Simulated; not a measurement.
# VSe₂: phonon dispersion

A single layer of VSe₂ with a hexagonal cell, 3.2 Å from its lowest to its highest nuclei, with a = 3.263 Å in the plane. The phonons were computed with PBEsol by linear response on a 4 × 4 × 1 mesh of wavevectors (a plane-wave cutoff of 420 eV and 20 × 20 × 1 k-points). The density of states is smoothed a little.

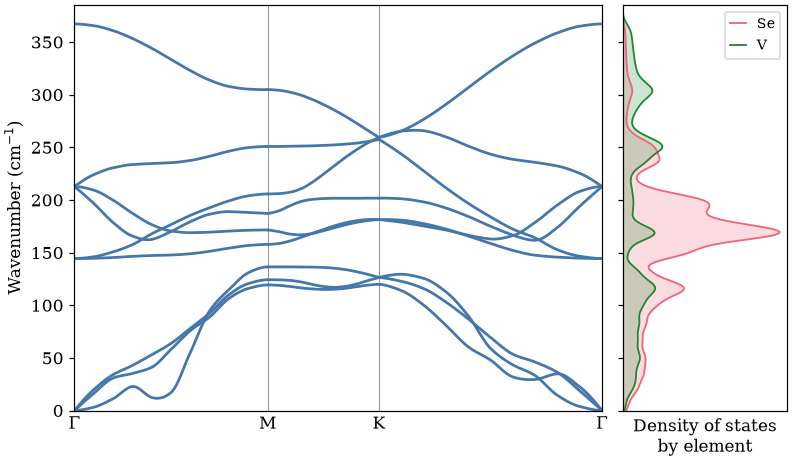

**How many atoms does the primitive cell hold, judging by the number of branches?** Three: there are 9 branches, three for each atom.

**What is the highest frequency on the path, in cm⁻¹ and in THz?** 367 cm⁻¹, which is 11.01 THz.

The run is spin-polarised and ferromagnetic; other magnetic orders weren't compared here.

Cost of the run (DFPT phonons, PBEsol, spin-polarised, VSe2, 3 atoms, k-mesh 20×20×1, cutoff 420 eV, q-mesh 4×4×1): 16 min of wall time on 8 threads of Arm Neoverse V2, shared host.
